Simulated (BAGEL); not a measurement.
# GeHF2 (SMILES [F][GeH][F]) at UHF/aug-cc-pVDZ (density fitting with qzvpp-jkfit)

What is the energy change on altering one bond length of GeHF2 at UHF/aug-cc-pVDZ (density fitting with qzvpp-jkfit)? 

The calculation is run with BAGEL 1.2.2.

3 further runs of the same task are left out: 3 set aside as unsound or not needed.

## (1) The molecule

GeHF2 has 4 atoms, charge 0, and is taken as a doublet. SMILES: `[F][GeH][F]`. The shape is that of a PBE0-D4/def2-TZVP optimisation.

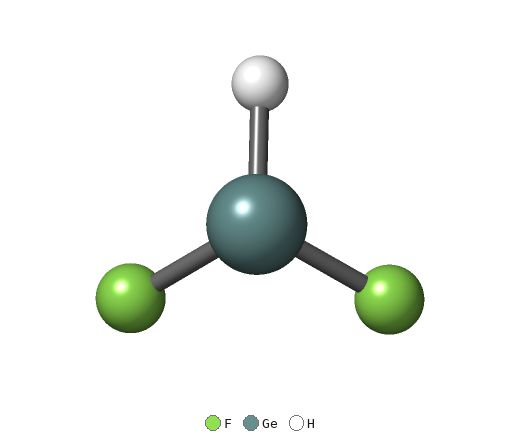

The structure, seen from a chosen angle (fluorine green, germanium teal, hydrogen white).

## (2) A single-point energy at UHF/aug-cc-pVDZ (density fitting with qzvpp-jkfit)

Input file job.json:

```json
{ "bagel": [

{
  "title": "molecule",
  "basis": "aug-cc-pvdz.json",
  "df_basis": "qzvpp-jkfit",
  "angstrom": "true",
  "geometry": [
    { "atom": "F", "xyz": [      -0.250300,      -0.050400,       1.551900 ] },
    { "atom": "Ge", "xyz": [       0.499400,      -0.086500,      -0.009500 ] },
    { "atom": "F", "xyz": [      -0.446800,      -1.234800,      -0.896800 ] },
    { "atom": "H", "xyz": [       0.253200,       1.311400,      -0.665800 ] }
  ]
},

{ "title": "uhf", "nopen": 1 },

{ "title": "print", "file": "orbitals.molden", "orbitals": "true" }

]}
```

The basis set aug-cc-pVDZ is read from a file made from the Basis Set Exchange's data (not shown).

On the command line:

```console
$ BAGEL_NUM_THREADS=1 BAGEL job.json > job.out
```

What it wrote:

```text
* using 1 threads per process

  ===============================================================
  ===============================================================

  *** Geometry ***

  { "atom" : "F", "xyz" : [     -0.472998,     -0.095242,      2.932666 ] },
  { "atom" : "Ge", "xyz" : [      0.943729,     -0.163461,     -0.017952 ] },
  { "atom" : "F", "xyz" : [     -0.844330,     -2.333434,     -1.694706 ] },
  { "atom" : "H", "xyz" : [      0.478479,      2.478187,     -1.258180 ] },

  Number of auxiliary basis functions:      438

  Since a DF basis is specified, we compute 2- and 3-index integrals:
    o Being stored without compression. Storage requirement is 0.029 GB

  Number of basis functions:       91
  Number of electrons      :       51

    * METHOD: MOLECULE                             0.21

  *** Open-shell HF ***

  === Nuclear Repulsion ===
   206.0820727809

      * DIIS with orbital gradients will be used.

  === UHF iteration (aug-cc-pvdz.json) ===
      0      -2274.49880400          0.04181571           0.13
      1      -2274.66463290          0.03668842           0.13
      2      -2274.77095044          0.02189632           0.13
      3      -2274.86219349          0.00196060           0.13
      4      -2274.86345804          0.00046768           0.13
      5      -2274.86362007          0.00020141           0.13
      6      -2274.86367035          0.00006338           0.13
      7      -2274.86368047          0.00002618           0.13
      8      -2274.86368313          0.00001164           0.13
      9      -2274.86368368          0.00000352           0.13
     10      -2274.86368370          0.00000149           0.13
     11      -2274.86368371          0.00000074           0.13
     12      -2274.86368371          0.00000026           0.13
     13      -2274.86368371          0.00000011           0.13
     14      -2274.86368371          0.00000006           0.13
     15      -2274.86368371          0.00000004           0.13
     16      -2274.86368371          0.00000002           0.13
     17      -2274.86368371          0.00000001           0.13
    * SCF iteration converged.

    * S^2 (UHF) is 0.7584

    * Permanent dipole moment:
           (   -0.913131,    -0.598246,     0.362753) a.u.

    * METHOD: UHF                                  2.56

    * METHOD: PRINT                                0.02

  ===============================================================
```

It took 2.9 s on 1 thread of Arm Neoverse V1, shared host; peak memory 0.12 GiB.

## (3) The distorted shape, same level

Input file hf.json:

```json
{ "bagel" : [

{
  "title" : "molecule",
  "basis" : "aug-cc-pvdz.json",
  "df_basis" : "qzvpp-jkfit",
  "angstrom" : true,
  "geometry" : [
    { "atom" : "F", "xyz" : [   -0.108344,    0.121876,    1.685019 ] },
    { "atom" : "Ge", "xyz" : [    0.641356,    0.085776,    0.123619 ] },
    { "atom" : "F", "xyz" : [   -0.446800,   -1.234800,   -0.896800 ] },
    { "atom" : "H", "xyz" : [    0.395156,    1.483676,   -0.532681 ] }
  ]
},
{
  "title" : "uhf",
  "nopen" : 1
},
{
  "title" : "print",
  "file" : "orbitals.molden",
  "orbitals" : true
}

]}
```

The basis set aug-cc-pVDZ is read from a file made from the Basis Set Exchange's data (not shown).

On the command line:

```console
$ BAGEL_NUM_THREADS=1 BAGEL hf.json > hf.out
```

What it wrote:

```text
* using 1 threads per process

  ===============================================================
  ===============================================================

  *** Geometry ***

  { "atom" : "F", "xyz" : [     -0.204740,      0.230312,      3.184224 ] },
  { "atom" : "Ge", "xyz" : [      1.211987,      0.162093,      0.233606 ] },
  { "atom" : "F", "xyz" : [     -0.844330,     -2.333434,     -1.694706 ] },
  { "atom" : "H", "xyz" : [      0.746737,      2.803741,     -1.006621 ] },

  Number of auxiliary basis functions:      438

  Since a DF basis is specified, we compute 2- and 3-index integrals:
    o Being stored without compression. Storage requirement is 0.029 GB

  Number of basis functions:       91
  Number of electrons      :       51

    * METHOD: MOLECULE                             0.21

  *** Open-shell HF ***

  === Nuclear Repulsion ===
   193.3503589430

      * DIIS with orbital gradients will be used.

  === UHF iteration (aug-cc-pvdz.json) ===
      0      -2274.42382318          0.04420305           0.13
      1      -2274.55491488          0.04435908           0.13
      2      -2274.68810069          0.02746756           0.13
      3      -2274.83504917          0.00263375           0.13
      4      -2274.83715076          0.00077527           0.13
      5      -2274.83745674          0.00042648           0.13
      6      -2274.83758053          0.00018779           0.13
      7      -2274.83762968          0.00006198           0.13
      8      -2274.83763980          0.00002650           0.13
      9      -2274.83764237          0.00001507           0.13
     10      -2274.83764321          0.00000760           0.13
     11      -2274.83764335          0.00000324           0.13
     12      -2274.83764340          0.00000151           0.13
     13      -2274.83764341          0.00000096           0.13
     14      -2274.83764342          0.00000068           0.13
     15      -2274.83764342          0.00000045           0.13
     16      -2274.83764343          0.00000025           0.13
     17      -2274.83764343          0.00000015           0.13
     18      -2274.83764343          0.00000009           0.13
     19      -2274.83764343          0.00000005           0.13
     20      -2274.83764343          0.00000003           0.13
     21      -2274.83764343          0.00000002           0.13
     22      -2274.83764343          0.00000001           0.13
     23      -2274.83764343          0.00000001           0.13
    * SCF iteration converged.

    * S^2 (UHF) is 0.7609

    * Permanent dipole moment:
           (   -1.231999,    -1.040438,     0.051911) a.u.

    * METHOD: UHF                                  3.36

    * METHOD: PRINT                                0.02

  ===============================================================
```

Run time: 3.9 s. Hardware: 1 thread of Arm Neoverse V1, shared host; peak memory 0.12 GiB.

## (4) What came out

At UHF/aug-cc-pVDZ (density fitting with qzvpp-jkfit):

| quantity | value |
| --- | --- |
| first shape: total energy | -2274.86368 Eh |
| first shape: dipole moment | 2.92 D |
| first shape: ⟨S²⟩ | 0.758 |
| distorted shape: total energy | -2274.83764 Eh |
| distorted shape: dipole moment | 4.10 D |
| distorted shape: ⟨S²⟩ | 0.761 |
| energy change with the Ge2–F3 bond stretched from 1.732 to 1.992 Å | 0.709 eV |

**Reading.** With the Ge2–F3 bond stretched from 1.732 to 1.992 Å the energy rises by 0.71 eV (16.3 kcal/mol). The first shape isn't relaxed at this level, so the change isn't measured from a minimum.
